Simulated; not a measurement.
# Cs2Li: what a guessed cell relaxes into

Aim: relax a trial structure of Cs2Li and see where it ends.

Method: DFT PBE, scalar-relativistic, plane waves, PAW.

## (1) Starting point

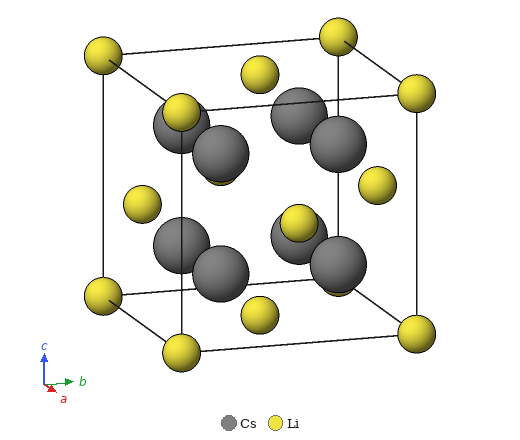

The starting structure, seen slightly off an axis (caesium grey, lithium yellow). Atoms on the faces are drawn again on the opposite ones. The cell drawn here is the conventional one.

Coordinates:

```cif
data_structure
_symmetry_space_group_name_H-M 'Fm-3m'
_symmetry_Int_Tables_number 225
_cell_length_a 9.3709
_cell_length_b 9.3709
_cell_length_c 9.3709
_cell_angle_alpha 90.000
_cell_angle_beta 90.000
_cell_angle_gamma 90.000
_cell_volume 822.90
loop_
_atom_site_label
_atom_site_type_symbol
_atom_site_symmetry_multiplicity
_atom_site_Wyckoff_symbol
_atom_site_fract_x
_atom_site_fract_y
_atom_site_fract_z
_atom_site_occupancy
Cs1 Cs 8 c 0.25000 0.75000 0.75000 1
Li1 Li 4 a 0.00000 0.00000 0.00000 1
```

The cell is invented: random cell by space group and Wyckoff sites (Fm-3m, No. 225). The dimensions are guesses.

## (2) Probe: one point on a coarse mesh

input.yaml reads:

```yaml
crystal:
  lattice:
    - [0.0, 4.68545367, 4.68545367]
    - [4.68545367, 0.0, 4.68545367]
    - [4.68545367, 4.68545367, 0.0]
  atoms:
    - { symbol: Cs, position: [0.25, 0.25, 0.25] }
    - { symbol: Cs, position: [0.75, 0.75, 0.75] }
    - { symbol: Li, position: [0.0, 0.0, 0.0] }
basis:
  ecutwfc: 420
kpoints:
  mp_grid: { grid: [4, 4, 4] }
hamiltonian:
  xc: pbe
scf:
  occupations: { method: gaussian, width: 0.1 }
  lower_state_search: "off"
output:
  forces: true
  stress: true
  eigenvalues: true
```

Run with:

```
$ dft run input.yaml --threads 1 --pin off --max-ram 2048MiB --backend cpu --events-out ev --progress --plain --runs-dir out
```

Standard output, shortened:

```text
[...]
SCF converged after 6 iterations
Free energy (F): -11545.552101 eV
[...]
E sigma→0 (E₀):  -11545.545680 eV
Entropy (-TS):   -0.012843 eV (-4.281 meV/atom)
Fermi energy:    2.889573 eV
[...]
--- Forces (eV/Å), atoms counted from 1 ---
  atom   1  Cs     0.00000000     0.00000000    -0.00000000
  atom   2  Cs     0.00000000    -0.00000000    -0.00000000
  atom   3  Li    -0.00000000     0.00000000     0.00000000
[...]
--- Stress (GPa, compression-positive) ---
        0.840191       0.000000       0.000000
        0.000000       0.840191       0.000000
        0.000000       0.000000       0.840191
  P = ⅓ Tr σ = 0.8402 GPa (8.402 kbar)
--- Band table (eV; the first three rows and the last of 8) ---
  k-point 0: bands = ["-44.6426", "-20.6305", "-20.5833", "-7.5544", "-7.5544", "-7.5544", "-7.3306", "-7.3306", "-7.3306", "0.8268", "3.3901", "3.3901", "3.3901", "4.3827", "4.3827"]
[...]
```

It took 1.8 s on 1 thread of Intel Xeon Platinum 8488C (Sapphire Rapids), shared host; peak memory 0.43 GiB.

The probe gives pressure 0.8 GPa, largest force 0.00 eV/Å, gap on this mesh none (metal). A cheap, loose relaxation comes first.

## (3) Rough relaxation on the coarse mesh

Edit input.yaml of step 2 so:

```diff
@@ -22 +22,6 @@
   eigenvalues: true
+relax:
+  adjacent_minimum: "off"
+  f_tol: 0.04
+  max_steps: 70
+  cell: { stress_tol: 0.4 }
```

Run with:

```
$ dft run input.yaml --threads 1 --pin off --max-ram 2048MiB --backend cpu --events-out ev --progress --plain --runs-dir out
```

Standard output:

```text
Warning: RAYON_NUM_THREADS=1 ignored (pool sized by the plan → 1); use --threads N
Engine: dft, x86_64-unknown-linux-gnu
Pseudopotentials: kind: paw
Pseudopotential: Cs, paw, valence charge 9, recommended cutoff 420 eV (normal), Cs.paw
Pseudopotential: Li, paw, valence charge 3, recommended cutoff 420 eV (normal), Li.paw
Functional definition: PBE
  parameter kappa = 0.804
  parameter beta = 0.06672455060314922
  exchange = pbe_x(kappa = kappa, mu = beta*pi^2/3)
  correlation = pbe_c(beta = beta)
Crystal: 3 atoms, lattice volume = 205.724 Å³
Basis set: ecut = 420 eV, 4015 PW (Γ), exchange–correlation on 90×90×90 points (8 copies of the dense FFT grid, shifted against one another)
Bands: 15, of which v1, the nominal top of the filled ones, is band 11 counted from 1 (10 counted from 0)
Symmetry: 48 space group operations
Space group: Fm-3m (ITA 225), of the structure as read, at distance tolerance 5.9e-5 Å
k-points: 8 of 64
Non-local potential: Cs, projectors of the file, l = 0: 3, l = 1: 2, l = 2: 2, l = 3: 2
Non-local potential: Li, projectors of the file, l = 0: 3, l = 1: 2, l = 2: 1
PAW form: soft (Blöchl's): semilocal exchange-correlation on the pseudo side does not see the compensation charge
PAW one-centre angular grid: Cs, 194 points (default); XC on 64 Gauss nodes
PAW one-centre angular grid: Li, 110 points (default); XC on 64 Gauss nodes
Initial density: superposition of atomic densities (neutral atoms: chi_scale 0, normalization atom), corrected by the library's trained network
Initial wavefunctions: pseudopotential atomic-orbital guess
Functional: x = pbe(κ = 0.804, μ = 0.2195149727645171), c = pbe(β = 0.06672455060314922)
SCF iter   1: F=—  HF=-11545.549927 eV  |F-HF|=—  |Δ(HF+E_count)|=         —  Δρ=7.20e-4  dr2=1.46e-3  ethr=1.77e-3  ⟨swp⟩=6.6  Hψ=718  notcnv=0
preconditioner: auto → none  [insulator: Δε(μ)=0.176 eV  Ē_g=1.889 eV  σ=0.100 eV  W_gap=0.74  n_scr=14 (ndim 8)  ℏωp=4.5 eV  f_vac=0.000  D(μ)=2.57/eV (n_scr^D=14)  ε∞_Penn≈6.6]
SCF iter   2: F=—  HF=-11545.551602 eV  |F-HF|=—  |Δ(HF+E_count)|=   1.67e-3  Δρ=3.17e-4  dr2=2.33e-4  ethr=6.97e-6  ⟨swp⟩=2.1  Hψ=259  notcnv=0
SCF iter   3: F=—  HF=-11545.552092 eV  |F-HF|=—  |Δ(HF+E_count)|=   4.90e-4  Δρ=8.09e-5  dr2=1.73e-5  ethr=1.11e-6  ⟨swp⟩=3.0  Hψ=211  notcnv=0
SCF iter   4: F=—  HF=-11545.552100 eV  |F-HF|=—  |Δ(HF+E_count)|=   8.25e-6  Δρ=1.38e-5  dr2=7.02e-7  ethr=8.24e-8  ⟨swp⟩=3.0  Hψ=211  notcnv=0
iter 5 did not close the SCF: its close was put off for the readings that it lacked (scf_convergence_deferred on its scf_iter line)
SCF iter   5: F=-11545.552101 eV  HF=-11545.552101 eV  |F-HF|=7.49e-9  |Δ(HF+E_count)|=   6.28e-7  Δρ=2.27e-6  dr2=2.84e-8  ethr=3.34e-9  ⟨swp⟩=3.0  Hψ=211  notcnv=0
SCF iter   6: F=-11545.552101 eV  HF=-11545.552101 eV  |F-HF|=6.18e-11  |Δ(HF+E_count)|=   1.06e-8  Δρ=3.75e-7  dr2=3.37e-10  ethr=1.35e-10  ⟨swp⟩=3.1  Hψ=463  notcnv=0
SCF 1 converged in 6 iterations: F = -11545.552101 eV  dr2 = 3.37e-10
relax step   1: F+E_penalty+E_count = -11545.55210112 eV  Δ(F+E_penalty+E_count) = +0.000e0 eV  max|allowed force component| = 3.469e-18 eV/Å  Δτ_max = 0.0000 Å  P = +0.840 GPa  Ω = 205.724 Å³  (6 SCF iters, dr2 threshold 1.00e-7 eV, accepted)
Crystal: 3 atoms, lattice volume = 214.893 Å³
Basis set: ecut = 420 eV, 4279 PW (Γ), exchange–correlation on 90×90×90 points (8 copies of the dense FFT grid, shifted against one another)
Initial density: handed on by an earlier stage of this run
Initial wavefunctions: those handed on with the density
iter 1 solved again at ethr=3.90e-6 eV; its pass at ethr=3.10e-3 eV (dr2=8.19e-4 eV) is discarded
SCF iter   1: F=—  HF=-11545.594532 eV  |F-HF|=—  |Δ(HF+E_count)|=         —  Δρ=3.36e-4  dr2=9.70e-4  ethr=3.90e-6  ⟨swp⟩=2.2  Hψ=906  notcnv=0
preconditioner: auto → none  [insulator: Δε(μ)=0.207 eV  Ē_g=1.874 eV  σ=0.100 eV  W_gap=0.84  n_scr=14 (ndim 8)  ℏωp=4.4 eV  f_vac=0.000  D(μ)=2.44/eV (n_scr^D=14)  ε∞_Penn≈6.5]
SCF iter   2: F=—  HF=-11545.594262 eV  |F-HF|=—  |Δ(HF+E_count)|=   2.70e-4  Δρ=9.10e-5  dr2=4.64e-5  ethr=3.90e-6  ⟨swp⟩=2.8  Hψ=196  notcnv=0
SCF iter   3: F=—  HF=-11545.594245 eV  |F-HF|=—  |Δ(HF+E_count)|=   1.71e-5  Δρ=2.92e-5  dr2=2.44e-6  ethr=2.21e-7  ⟨swp⟩=2.4  Hψ=155  notcnv=0
SCF iter   4: F=-11545.594249 eV  HF=-11545.594249 eV  |F-HF|=4.11e-8  |Δ(HF+E_count)|=   3.72e-6  Δρ=2.74e-6  dr2=2.28e-8  ethr=1.43e-9  ⟨swp⟩=7.5  Hψ=650  notcnv=0
SCF 2 converged in 4 iterations: F = -11545.594249 eV  dr2 = 2.28e-8
relax step   2: F+E_penalty+E_count = -11545.59424871 eV  Δ(F+E_penalty+E_count) = -4.215e-2 eV  max|allowed force component| = 1.947e-17 eV/Å  Δτ_max = 0.0000 Å  P = +0.639 GPa  Ω = 214.893 Å³  energy of the carried Pulay correction = -1.793e-5 eV  (4 SCF iters, dr2 threshold 3.00e-7 eV, accepted)
Crystal: 3 atoms, lattice volume = 247.380 Å³
Basis set: ecut = 420 eV, 4909 PW (Γ), exchange–correlation on 90×90×90 points (8 copies of the dense FFT grid, shifted against one another)
iter 1 solved again at ethr=4.22e-5 eV; its pass at ethr=3.10e-3 eV (dr2=8.87e-3 eV) is discarded
SCF iter   1: F=—  HF=-11545.669885 eV  |F-HF|=—  |Δ(HF+E_count)|=         —  Δρ=9.15e-4  dr2=9.39e-3  ethr=4.22e-5  ⟨swp⟩=1.8  Hψ=933  notcnv=0
preconditioner: auto → Resta (q_TF=auto, 1.809 Å⁻¹)  ε∞=6.1  [insulator: Δε(μ)=0.215 eV  Ē_g=1.819 eV  σ=0.100 eV  W_gap=0.86  n_scr=26 (ndim 8)  ℏωp=4.1 eV  f_vac=0.000  D(μ)=2.65/eV (n_scr^D=14)  ε∞_Penn≈6.1]
SCF iter   2: F=—  HF=-11545.668386 eV  |F-HF|=—  |Δ(HF+E_count)|=   1.50e-3  Δρ=5.60e-4  dr2=4.16e-3  ethr=4.22e-5  ⟨swp⟩=1.0  Hψ=120  notcnv=0
SCF iter   3: F=—  HF=-11545.667174 eV  |F-HF|=—  |Δ(HF+E_count)|=   1.21e-3  Δρ=1.04e-4  dr2=6.88e-5  ethr=1.98e-5  ⟨swp⟩=2.8  Hψ=176  notcnv=0
SCF iter   4: F=—  HF=-11545.667135 eV  |F-HF|=—  |Δ(HF+E_count)|=   3.91e-5  Δρ=2.60e-5  dr2=1.73e-6  ethr=3.28e-7  ⟨swp⟩=2.0  Hψ=203  notcnv=0
SCF iter   5: F=-11545.667137 eV  HF=-11545.667137 eV  |F-HF|=3.26e-7  |Δ(HF+E_count)|=   1.76e-6  Δρ=7.05e-6  dr2=2.19e-7  ethr=1.43e-9  ⟨swp⟩=8.1  Hψ=660  notcnv=0
SCF 3 converged in 5 iterations: F = -11545.667137 eV  dr2 = 2.19e-7
relax step   3: F+E_penalty+E_count = -11545.66713717 eV  Δ(F+E_penalty+E_count) = -7.289e-2 eV  max|allowed force component| = 1.214e-17 eV/Å  Δτ_max = 0.0000 Å  P = +0.125 GPa  Ω = 247.380 Å³  energy of the carried Pulay correction = -7.564e-5 eV  (5 SCF iters, dr2 threshold 3.00e-7 eV, accepted)
Basis set: ecut = 420 eV, 4909 PW (Γ), exchange–correlation on 96×96×96 points (8 copies of the dense FFT grid, shifted against one another)
Initial wavefunctions: pseudopotential atomic-orbital guess (no wavefunctions were taken with the density)
iter 1 solved again at ethr=4.65e-8 eV; its pass at ethr=3.10e-3 eV (dr2=9.76e-6 eV) is discarded
SCF iter   1: F=—  HF=-11545.665997 eV  |F-HF|=—  |Δ(HF+E_count)|=         —  Δρ=1.37e-4  dr2=1.54e-6  ethr=4.65e-8  ⟨swp⟩=4.4  Hψ=1157  notcnv=0
preconditioner: auto → Resta (q_TF=auto, 1.809 Å⁻¹)  ε∞=6.0  [insulator: Δε(μ)=0.217 eV  Ē_g=1.834 eV  σ=0.100 eV  W_gap=0.87  n_scr=26 (ndim 8)  ℏωp=4.1 eV  f_vac=0.000  D(μ)=2.66/eV (n_scr^D=14)  ε∞_Penn≈6.0]
SCF iter   2: F=—  HF=-11545.667100 eV  |F-HF|=—  |Δ(HF+E_count)|=   1.10e-3  Δρ=6.89e-5  dr2=4.29e-7  ethr=7.33e-9  ⟨swp⟩=2.0  Hψ=208  notcnv=0
SCF iter   3: F=—  HF=-11545.667466 eV  |F-HF|=—  |Δ(HF+E_count)|=   3.66e-4  Δρ=8.77e-6  dr2=6.12e-8  ethr=2.05e-9  ⟨swp⟩=2.0  Hψ=208  notcnv=0
SCF iter   4: F=—  HF=-11545.667471 eV  |F-HF|=—  |Δ(HF+E_count)|=   5.18e-6  Δρ=1.52e-6  dr2=1.98e-8  ethr=2.92e-10  ⟨swp⟩=2.0  Hψ=208  notcnv=0
SCF iter   5: F=—  HF=-11545.667471 eV  |F-HF|=—  |Δ(HF+E_count)|=   1.28e-8  Δρ=4.28e-7  dr2=2.67e-9  ethr=9.41e-11  ⟨swp⟩=2.0  Hψ=132  notcnv=0
SCF iter   6: F=-11545.667471 eV  HF=-11545.667471 eV  |F-HF|=2.46e-10  |Δ(HF+E_count)|=  9.64e-10  Δρ=2.87e-7  dr2=1.26e-9  ethr=9.14e-12  ⟨swp⟩=4.9  Hψ=387  notcnv=0
SCF 4 converged in 6 iterations: F = -11545.667471 eV  dr2 = 1.26e-9
relax step   4: F+E_penalty+E_count = -11545.66747122 eV  Δ(F+E_penalty+E_count) = -3.340e-4 eV  max|allowed force component| = 1.176e-17 eV/Å  Δτ_max = 0.0000 Å  P = +0.129 GPa  Ω = 247.380 Å³  stress off target by 1.29e-1 GPa  SCF on the basis re-selected at this cell (its energy is not comparable with the rows above)  (6 SCF iters)
basis re-selected at this cell: Δ(F+E_penalty+E_count) = -3.340e-4 eV, ΔP = +0.004 GPa vs the last step (what re-selecting the basis moved, of the pressure what is left beyond the Pulay correction that the steps carried, after the strain that the cell walked since its last selection, with what the two solves' SCF thresholds leave and, on support functions, any second-order correction that the steps lacked; it is no measure of the basis error at this ecutwfc). The dense FFT grid was sized anew with the basis: this SCF ran on 48×48×48 points, the steps before it on 45×45×45, so part of this shift can come from that change (see relax.cell in the input reference). This SCF's stress stands 1.29e-1 GPa from its target on what of the cell is left free (relax.cell.stress_tol is 4.00e-1 GPa) and its largest allowed force component is 1.18e-17 eV/Å (relax.f_tol is 4.00e-2 eV/Å): within both
SCF converged after 6 iterations
Free energy (F): -11545.667471 eV
Harris-Foulkes:  -11545.667471 eV  (|F-HF|=2.46e-10)
Internal energy: -11545.654197 eV  (E = F + TS)
E sigma→0 (E₀):  -11545.660834 eV
Entropy (-TS):   -0.013274 eV (-4.425 meV/atom)
Fermi energy:    2.073683 eV
--- Per-component energies (eV) ---
  E_band       = -274.090697
  E_kinetic    = 302.487362
  E_local      = -929.500392  (includes V_loc(G=0)·N_el)
  E_nonlocal   = 27.130268
  E_hartree    = 320.767477
  E_xc         = -355.493189
  E_vxc        = -261.640320  (∫ρ·V_xc dr)
  E_paw        = -10154.458616  (= ΣΔE_a)
  E_vpaw       = -54.102897  (= ΣTr[D̂ρ^β])
  E_aug_tail   = 0.000012  (compensation charges beyond the density's cutoff)
  E_ewald      = -756.587120
  E_smearing   = -0.013274  (= −TS)
  E_closure    = 0.000000  (closes the sum)
  Σ components = -11545.667471   (vs F -11545.667471, Δ=0.00e0)
--- Forces (eV/Å), atoms counted from 1 ---
  atom   1  Cs    -0.00000000     0.00000000    -0.00000000
  atom   2  Cs     0.00000000    -0.00000000     0.00000000
  atom   3  Li    -0.00000000     0.00000000    -0.00000000
  max |Σ_I F_I| component: 1.16e-18 eV/Å
--- Stress (GPa, compression-positive) ---
        0.128616      -0.000000       0.000000
        0.000000       0.128616       0.000000
        0.000000       0.000000       0.128616
  P = ⅓ Tr σ = 0.1286 GPa (1.286 kbar)
--- Band table (eV; the first three rows and the last of 8) ---
  k-point 0: bands = ["-45.6657", "-21.5659", "-21.5446", "-8.4389", "-8.4389", "-8.4389", "-8.3083", "-8.3083", "-8.3083", "0.1562", "2.6923", "2.6923", "2.6923", "3.6032", "3.6032"]
  k-point 1: bands = ["-45.6657", "-21.5627", "-21.5477", "-8.4249", "-8.4212", "-8.4212", "-8.3330", "-8.3288", "-8.3288", "0.4991", "2.3235", "2.8711", "2.8711", "3.7348", "3.7348"]
  k-point 2: bands = ["-45.6657", "-21.5551", "-21.5551", "-8.3857", "-8.3828", "-8.3772", "-8.3772", "-8.3756", "-8.3756", "1.1499", "1.7244", "3.0920", "3.0920", "3.9770", "3.9770"]
  k-point 7: bands = ["-45.6657", "-21.5551", "-21.5551", "-8.4757", "-8.4738", "-8.3786", "-8.3786", "-8.2846", "-8.2838", "1.5163", "2.1696", "2.1696", "2.6682", "3.4548", "4.2391"]
--- Relaxed structure (3 steps of the walk, 3 accepted, 1 SCFs on fresh bases) ---
  F+E_penalty+E_count = -11545.66747122 eV   max|allowed force component| = 1.176e-17 eV/Å   (the final SCF, on the basis selected at the relaxed cell)
  cell:  # Å, volume = 247.3798 Å³
    - [-3.318361036423253e-33, 4.982470767625728, 4.982470767625728]
    - [4.982470767625728, -1.7292418836639406e-33, 4.982470767625728]
    - [4.982470767625728, 4.982470767625728, 9.139823584006465e-34]
  atoms:
    - { symbol: Cs, position: [0.25, 0.25, 0.25] }
    - { symbol: Cs, position: [0.75, 0.75, 0.75] }
    - { symbol: Li, position: [3.354722530856955e-34, -4.804796171082723e-34, -3.1877357041774127e-34] }
```

Wall time 7.5 s (1 thread of Intel Xeon Platinum 8488C (Sapphire Rapids), shared host); peak memory 0.48 GiB.

The steps of the relaxation:

| step | energy from step 1 (eV/cell) | largest force component (eV/Å) | pressure (GPa) | volume (Å³) |
| --- | --- | --- | --- | --- |
| 1 | 0.0000 | 0.0000 | 0.84 | 205.72 |
| 2 | -0.0421 | 0.0000 | 0.64 | 214.89 |
| 3 | -0.1150 | 0.0000 | 0.12 | 247.38 |
| 4 | -0.1154 | 0.0000 | 0.13 | 247.38 |

Step 1 is the start. Step 4 repeats the geometry before it on a plane-wave basis chosen anew for that cell, so its energy need not be comparable with the rows above.

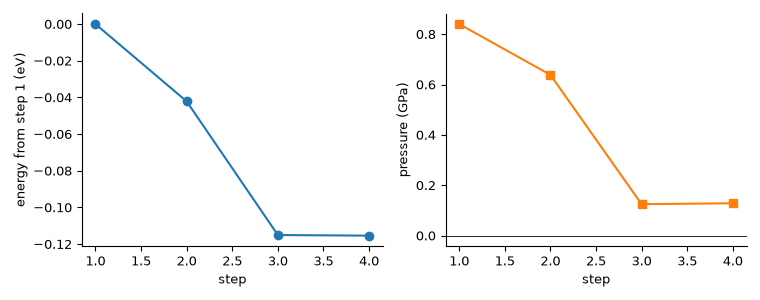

Energy and pressure along the relaxation.

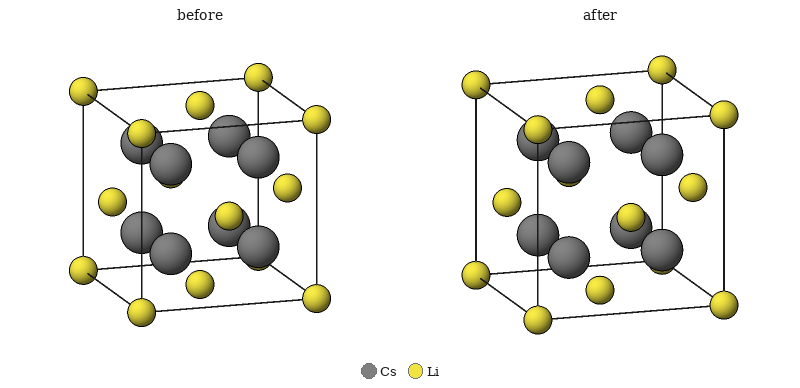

The structure before (left) and after (right) the relaxation, drawn at the same scale.

Lengths and angles in the start's conventional setting:

|  | before | after | change |
| --- | --- | --- | --- |
| a (Å) | 9.371 | 9.965 | +6.3 % |
| b (Å) | 9.371 | 9.965 | +6.3 % |
| c (Å) | 9.371 | 9.965 | +6.3 % |
| volume (Å³/atom) | 68.57 | 82.46 | +20.2 % |
| shortest distance (Å) | 4.058 | 4.315 | +6.3 % |
| space group (0.01 Å) | Fm-3m | Fm-3m | same |

Forces and stress were held to the start's 48 operations: a distortion of lower symmetry was not tested.

(Continued in part 2 of 2.)
